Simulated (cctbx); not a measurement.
# Structure factors of AgO: free atoms against the crystal

AgO, cubic, space group F4̄3m (No. 216), a = 5.045 Å. Static structure factors of the conventional cell, from a PBE density from GPAW (a 550 eV cutoff and 6 × 6 × 6 k-points), are set against those of free spherical atoms at the same places. The geometry is the one relaxed with PBE. The right panel gives the relative changes of the structure factors for X-rays and for electrons, without the weakest reflections.

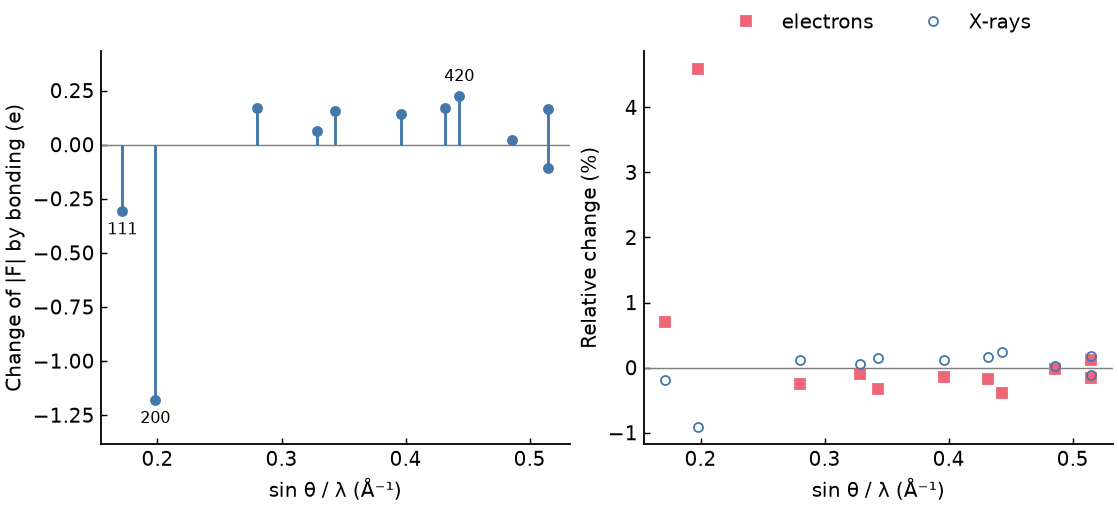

Among the reflections shown the largest change is on 200: |F| goes from 130.29 to 129.11 e, a change of −0.9 %. Past 0.33 Å⁻¹ no reflection shown changes by more than 0.23 e. The outer electrons, which bonding moves, are spread out in space, so they scatter to low angles; the compact cores rule the rest. Electrons feel the nuclei and the electrons together, and at low angles the two nearly cancel, so the same change of density weighs more: for electrons the structure factor of 200 changes by 4.6 %, for X-rays by −0.9 %.

| reflection | d (Å) | free atoms (e) | crystal (e) | change (e) |
| --- | --- | --- | --- | --- |
| 111 | 2.913 | 161.04 | 160.73 | −0.307 |
| 200 | 2.522 | 130.29 | 129.11 | −1.179 |
| 220 | 1.784 | 151.10 | 151.27 | 0.171 |
| 311 | 1.521 | 124.60 | 124.67 | 0.063 |
| 222 | 1.456 | 106.65 | 106.81 | 0.157 |
| 400 | 1.261 | 123.68 | 123.83 | 0.141 |
| 331 | 1.157 | 106.53 | 106.70 | 0.169 |
| 420 | 1.128 | 93.58 | 93.81 | 0.226 |

The structure is taken as given: this run doesn't tell whether it is the form that the compound takes at room conditions.

Unless a measurement is named, the values are calculated.

Measured cost of this study's runs, whether or not they are used above (AgO), on shared hosts:

| program | run | level | atoms | k-mesh | cutoff | hardware | wall time |
| --- | --- | --- | --- | --- | --- | --- | --- |
| GPAW | SCF and density | PBE | 2 | 6×6×6 | 550 eV | 4 MPI ranks of Arm Neoverse V1 | 5.2 s |
| cctbx | structure factors | – | – | – | – | 1 thread of Arm Neoverse V1 | 0.37 s |

Each time is that of one step. Some steps read the files of earlier runs, which need not all be listed here.
